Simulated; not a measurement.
**How methods differ on Br2 (bromine)**

Br2: 2 atoms, total charge 0, spin state singlet. SMILES: `BrBr`. The shape was relaxed beforehand at PBE0/def2-SVP.

```xyz
2

Br    0.9803   -0.3278    0.5023
Br   -0.9803    0.3278   -0.5023
```

Each level gives the adiabatic electron affinity (to the doublet anion, shapes relaxed at PBE0/def2-SVP, no zero-point term) (eV). The values are calculated.

The electron affinity is E(neutral) − E(anion): positive where the electron is bound.

```csv
level,kind,program,value (eV),CPU time (all runs)
HF/def2-TZVPP,Hartree–Fock,unnamed code,2.28,3.6 s
SVWN5/def2-TZVPP,LDA,unnamed code,2.50,1.7 s
BLYP/def2-TZVPP,GGA,unnamed code,2.62,3 s
r2SCAN/def2-TZVPP,meta-GGA,unnamed code,2.73,7.2 s
B3LYP/def2-TZVPP,global hybrid,unnamed code,2.78,5.9 s
B2PLYP/def2-TZVPP,double hybrid,unnamed code,2.56,7.9 s
RPA@PBE/def2-TZVPP,RPA,unnamed code,2.63,5.1 s
MP2/def2-TZVPP,perturbation theory,unnamed code,2.34,4.2 s
```

All-electron rows without a relativistic Hamiltonian named are non-relativistic. Spin-orbit coupling is left out. Sets without diffuse functions describe the anion poorly, and affinities from them come out too low, at high levels too. The values span 2.28 to 2.78 eV. In the correlated wave-function rows the outer d shell of Br is correlated, in sets not made for it. In so small a basis fixed costs decide the times, and correlated methods can beat functionals. CPU times are rough (shared hosts).

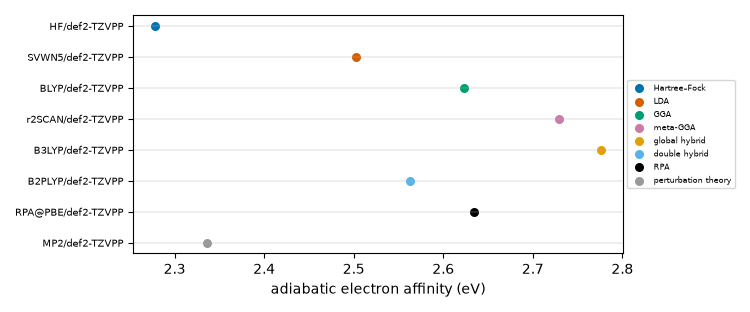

The values of the table, level by level.

Hardware for the timed runs behind this: one thread of Arm Neoverse V2. The machines were shared, and the program was a development build.
